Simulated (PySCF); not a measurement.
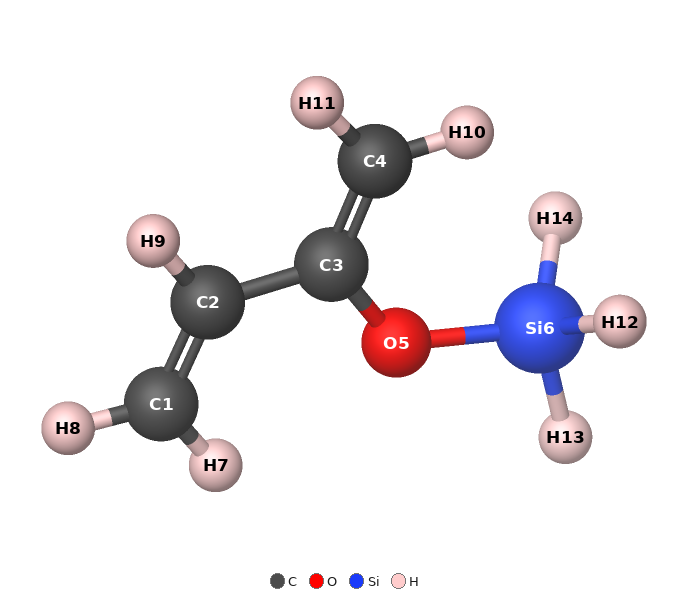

The computed structure is the end point of a PBE0-D3(BJ)/def2-SVP optimisation. No frequency run is at hand to confirm it as a minimum. Properties computed with B3LYP/pcJ-1 indirect spin-spin coupling, non-relativistic, gas phase (PySCF 2.14.0). Isotopes: 13C, 1H, 17O, 29Si.

Give the spin–spin coupling constants of these pairs, with the number of bonds between them: O5/Si6, Si6/H12, Si6/H13, Si6/H14, C3/Si6, C2/Si6, C4/Si6.

```json
{"pair": "O5, Si6", "bonds apart": "1", "J (Hz)": "−32.3"}
{"pair": "Si6, H12", "bonds apart": "1", "J (Hz)": "−234.4"}
{"pair": "Si6, H13", "bonds apart": "1", "J (Hz)": "−256.5"}
{"pair": "Si6, H14", "bonds apart": "1", "J (Hz)": "−234.5"}
{"pair": "C3, Si6", "bonds apart": "2", "J (Hz)": "2.4"}
{"pair": "C2, Si6", "bonds apart": "3", "J (Hz)": "−4.4"}
{"pair": "C4, Si6", "bonds apart": "3", "J (Hz)": "−5.3"}
```

The B3LYP/pcJ-1 indirect spin-spin coupling run behind this (14 atoms in its input) took 95 s of wall time on one thread of Arm Neoverse V1, with a peak memory of 0.97 GiB. The host was shared, so the time is rough.
